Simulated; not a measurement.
# Ionisation energy of four layers of 1T-MgCl₂

Four layers of 1T-MgCl₂ between vacuum on both sides (PBE-D3(BJ), 18 × 18 k-points in the plane). The curve is the electrostatic potential energy of an electron, averaged over planes parallel to the surface; zero is the valence edge.

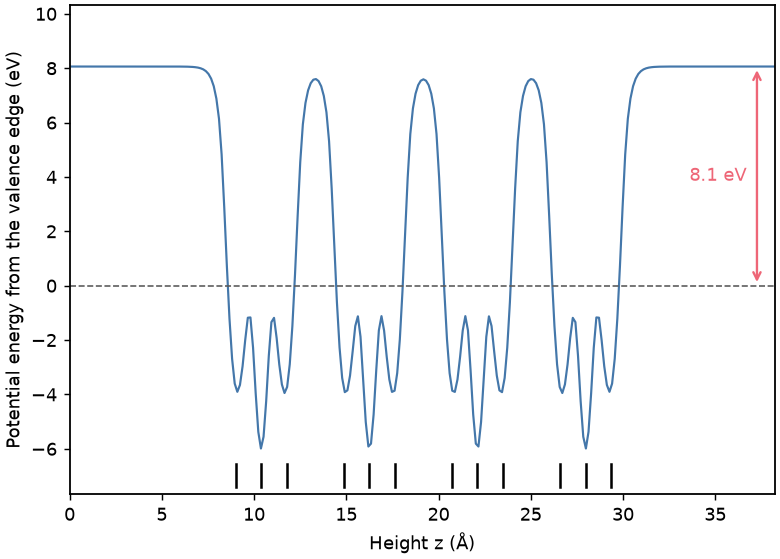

Away from the layers the potential is flat, and its height above the valence edge is the ionisation energy: 8.1 eV on both faces. The ticks at the foot mark the 12 atomic layers, 20.4 Å from the first to the last. Near the atoms the curve depends on how their cores are smoothed; only its flat parts count here. PBE puts the valence edge too high as a rule, so measured ionisation energies tend to be larger.

Unless a measurement is named, the values are calculated.

The run (SCF, bands and DOS, PBE-D3(BJ), MgCl2, 12 atoms, k-mesh 18×18×1, cutoff 420 eV) took 89 s on 4 threads of Intel Xeon at 2.50GHz (Skylake/Cascade Lake), shared host.
